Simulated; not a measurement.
CS$_{2}$Si (SMILES S=c1[si-][s+]1)

Input file:

```
crystal:
  periodic: [false, false, false]
  atoms:
    - {symbol: C, position_ang: [1.135840, -1.833795, 0.939430]}
    - {symbol: S, position_ang: [0.088059, -1.120967, -0.377026]}
    - {symbol: S, position_ang: [2.652492, -1.575516, 1.441610]}
    - {symbol: Si, position_ang: [-0.536289, -2.686421, 1.003342]}
basis:
  gaussian: {orbitals: def2-TZVPD}
hamiltonian: {xc: pbe0}
output: {forces: true, orbitals: {seedname: orbitals}}
```

Command:

```sh
dft run input.yaml --threads 1 --pin off --max-ram 2610MiB --events-out events.jsonl --progress --plain --runs-dir runs
```

Geometry: PBE-D3(BJ)/def2-SVP.

Method: isolated molecule in a Gaussian basis; Kohn-Sham density functional theory, functional PBE0.

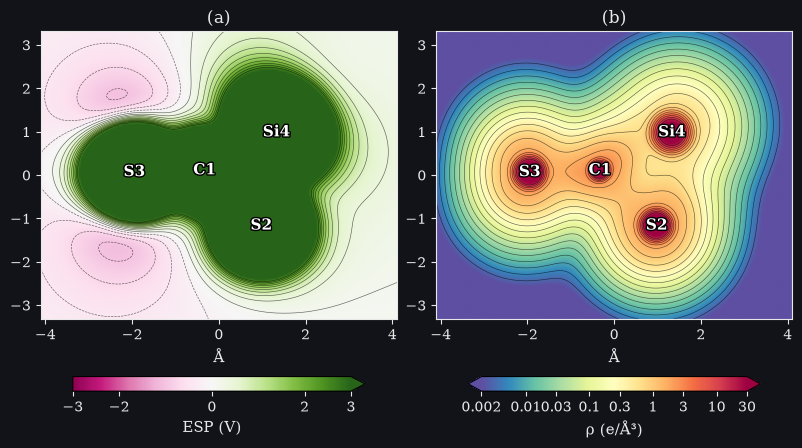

Figure 1. (a) electrostatic potential; (b) electron density on the molecular plane.

What does the map show?

Answer.
- Atoms in the plane: C, S and Si.
- C–S (1.62 Å): ρ at the midpoint is about 1.7 e/Å³.
- C–Si (1.88 Å): ρ is about 0.89 e/Å³ halfway.
- Si–S (2.18 Å): the density is about 0.7 e/Å³ at the midpoint, with its minimum of 0.57 e/Å³ about 0.8 Å from Si.
- C–S (1.83 Å): ρ at the midpoint is about 1.2 e/Å³.
- In this plane, outside the dense part of the molecule, the potential is most negative (−1.1 V) near S3.

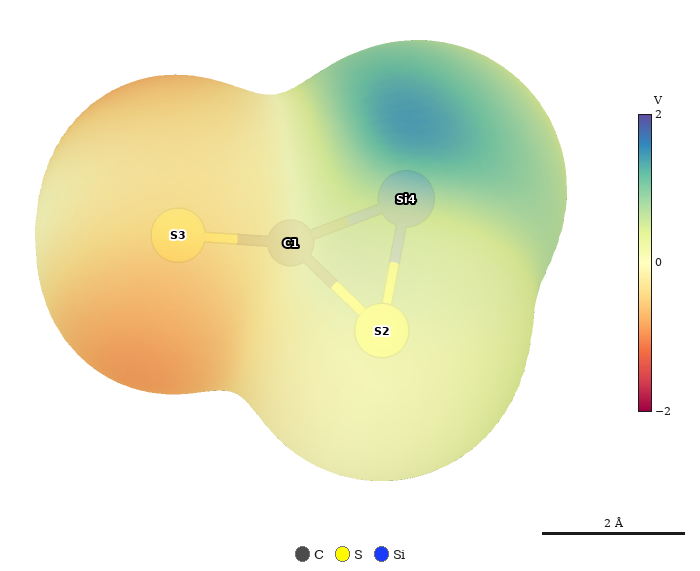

Figure 2. The electrostatic potential painted on the density surface at 0.001 e/bohr³, seen at a tilt; red is negative and blue positive.

Describe the electrostatic potential map.

Answer. The most negative region (about −0.9 V) lies over S3, the most positive (about +1.5 V) over Si4.

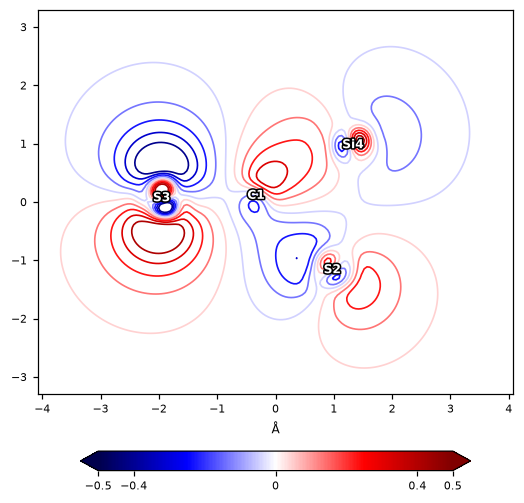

Figure 3. The HOMO on the molecular plane (values in Å⁻³ᐟ²; the overall sign is arbitrary).

What is the character of this orbital?

Answer. Its weight (Hirshfeld) is mainly on S3 (about 60 %), S2 (about 15 %), Si4 (about 15 %) and C1 (about 10 %); it is symmetric in the molecular plane (an in-plane orbital: σ, lone-pair or in-plane π type). Its energy is −6.22 eV.

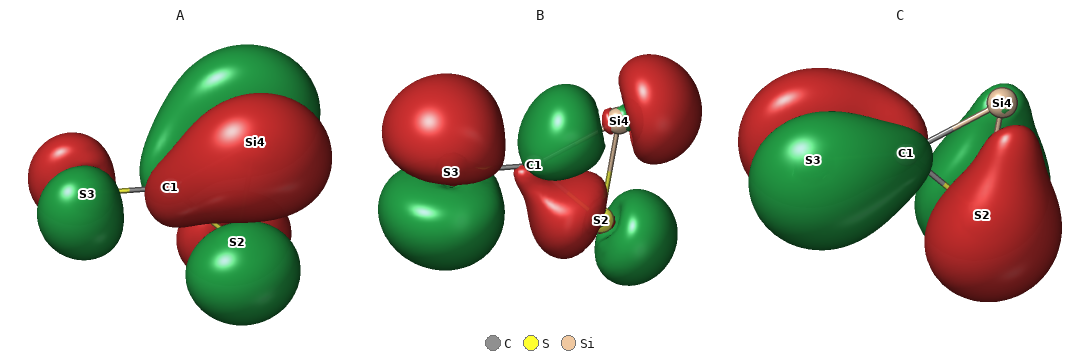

Figure 4. Three frontier orbitals at ±0.08 Å⁻³ᐟ² (green and red are the two phases), in no order.

Which picture is the HOMO−1, the HOMO and the LUMO?

Answer. C is the HOMO−1 (−7.77 eV). Its weight (Hirshfeld) is mainly on S3 (about 45 %), S2 (about 35 %) and C1 (about 10 %); it changes sign across the molecular plane (π type). B is the HOMO (−6.22 eV). It lies mainly on S3 (about 60 %), S2 (about 15 %), Si4 (about 15 %) and C1 (about 10 %); it is symmetric in the molecular plane (an in-plane orbital: σ, lone-pair or in-plane π type). A is the LUMO (−3.52 eV). By Hirshfeld shares it lies mainly on Si4 (about 50 %), S2 (about 25 %), S3 (about 15 %) and C1 (about 10 %); it changes sign across the molecular plane (π type); π-antibonding (a node) across C1–S2, C1–S3 and S2–Si4.

What is the HOMO–LUMO gap?

Answer. 2.70 eV between the orbital energies.

The run behind this (4 atoms in its input) took 8.1 s of wall time on one thread of Arm Neoverse V2. The host was shared, and the program was a development build.
